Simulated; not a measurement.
# NO (nitric oxide) at UHSE06/def2-TZVPPD

What is the electronic atomisation energy of NO (nitric oxide) at UHSE06/def2-TZVPPD? 

The results are computed with an electronic-structure code.

## 1. The system as given

NO: 2 atoms, total charge 0, spin state doublet. SMILES: `[N]=O`. The coordinates come from a PBE0-D4/def2-TZVP relaxation.

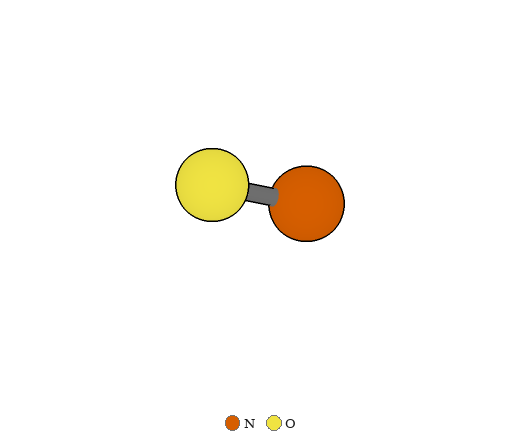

Viewed from a chosen angle; nitrogen orange, oxygen yellow.

## 2. A single-point energy at UHSE06/def2-TZVPPD

job.yaml reads:

```yaml
crystal:
  periodic: [false, false, false]
  atoms:
    - {symbol: "N", position_ang: [-0.483620, 0.177030, -0.243990]}
    - {symbol: O, position_ang: [0.483620, -0.177030, 0.243990]}
basis:
  gaussian:
    orbitals: def2-TZVPPD.json
output: {orbitals: {seedname: orbitals}}
magnetization:
  spin_polarized: true
  initial_magnetization: 1
accuracy: high
hamiltonian:
  xc: {name: HSE06}
```

The basis set def2-TZVPPD is read from a file made from the Basis Set Exchange's data (not shown).

Started as:

```sh
$ dft run job.yaml --threads 1 --pin off --max-ram 3480MiB --events-out events.jsonl --progress --plain --runs-dir runs
```

The program printed:

```text
Warning: RAYON_NUM_THREADS=1 ignored (pool sized by the plan → 1); use --threads N
Functional definition: HSE06
  name "HSE06"
  parameter a = 0.25
  parameter omega = 0.11/bohr
  exchange = pbe_x - a*pbe_x_sr(omega) + a*exact_x_sr(omega)
  correlation = pbe_c
1070 factors; integrals over basis functions are off by at most 3.5e-9 eV
75 factors; integrals over basis functions are off by at most 1.9e-9 eV
mean field evaluation 1: about -3531.4435 eV, gradient 1.4e1 eV
mean field evaluation 2: about -3531.4016 eV, gradient 1.5e1 eV
mean field evaluation 4: about -3532.0739 eV, gradient 7.8e-1 eV
mean field evaluation 8: about -3532.0780 eV, gradient 2.7e-2 eV
mean field evaluation 16: about -3532.0781 eV, gradient 2.3e-6 eV
mean field -3532.07805375 eV, -129.8014743467 hartree, gradient 2.7e-8 eV, S^2 0.753654; 0 other end points of the search recorded, 0 dependent functions left out
reference -3532.07805728 eV, -129.8014744766 hartree; 8, 7 occupied and 69, 70 virtual orbitals, 1070 factors
Total energy: -3532.07805728 eV, -129.8014744766 hartree
```

Run time: 3.3 s. Hardware: 1 thread of Arm Neoverse V1, shared host; peak memory 0.16 GiB.

## 3. The N atom, same level

job.yaml reads:

```yaml
crystal:
  periodic: [false, false, false]
  atoms:
    - {symbol: "N", position_ang: [0.000000, 0.000000, 0.000000]}
basis:
  gaussian: {orbitals: def2-TZVPPD.json}
magnetization: {spin_polarized: true, initial_magnetization: 3}
hamiltonian: {xc: hse06}
accuracy: high
```

The basis set def2-TZVPPD is read from a file made from the Basis Set Exchange's data (not shown).

Run the same way, it converges to -54.54106 Eh (log not shown).

## 4. The O atom

molecule.yaml reads:

```yaml
crystal:
  periodic: [false, false, false]
  atoms:
    - {symbol: O, position_ang: [0.000000, 0.000000, 0.000000]}
basis:
  gaussian:
    orbitals: def2-TZVPPD.json
accuracy: high
hamiltonian:
  xc: hse06
magnetization:
  spin_polarized: true
  initial_magnetization: 2
```

The basis set def2-TZVPPD is read from a file made from the Basis Set Exchange's data (not shown).

Started as:

```sh
$ dft run molecule.yaml --threads 1 --pin off --max-ram 3480MiB --events-out events.jsonl --progress --plain --runs-dir runs
```

The program printed:

```text
Warning: RAYON_NUM_THREADS=1 ignored (pool sized by the plan → 1); use --threads N
[... 6 set-up lines as earlier in the session ...]
387 factors; integrals over basis functions are off by at most 3.2e-9 eV
51 factors; integrals over basis functions are off by at most 6.3e-10 eV
mean field evaluation 1: about -2041.1153 eV, gradient 7.9e0 eV
mean field evaluation 2: about -2041.2226 eV, gradient 4.3e0 eV
mean field evaluation 4: about -2041.2843 eV, gradient 5.3e-2 eV
mean field evaluation 8: about -2041.2844 eV, gradient 6.2e-4 eV
mean field evaluation 16: about -2041.2844 eV, gradient 6.4e-9 eV
mean field -2041.28444556 eV, -75.0158197422 hartree, gradient 6.4e-9 eV, S^2 2.003908; 0 other end points of the search recorded, 0 dependent functions left out
reference -2041.28444944 eV, -75.0158198847 hartree; 5, 3 occupied and 35, 37 virtual orbitals, 387 factors
Total energy: -2041.28444944 eV, -75.0158198847 hartree
```

Wall time 0.76 s (1 thread of Arm Neoverse V1, shared host).

## 5. What came out

At UHSE06/def2-TZVPPD:

| quantity | value |
| --- | --- |
| molecule: total energy | -129.80147 Eh |
| molecule: HOMO energy (highest over α and β) | -5.87 eV |
| molecule: LUMO energy (lowest over α and β) | -3.04 eV |
| molecule: ⟨S²⟩ | 0.754 |
| N atom: total energy | -54.54106 Eh |
| N atom: ⟨S²⟩ | 3.753 |
| O atom: total energy | -75.01582 Eh |
| O atom: ⟨S²⟩ | 2.004 |
| electronic atomisation energy | 6.656 eV |

In words: Taking the molecule apart into free atoms costs 6.66 eV (153 kcal/mol), before zero-point energy and without spin-orbit coupling.
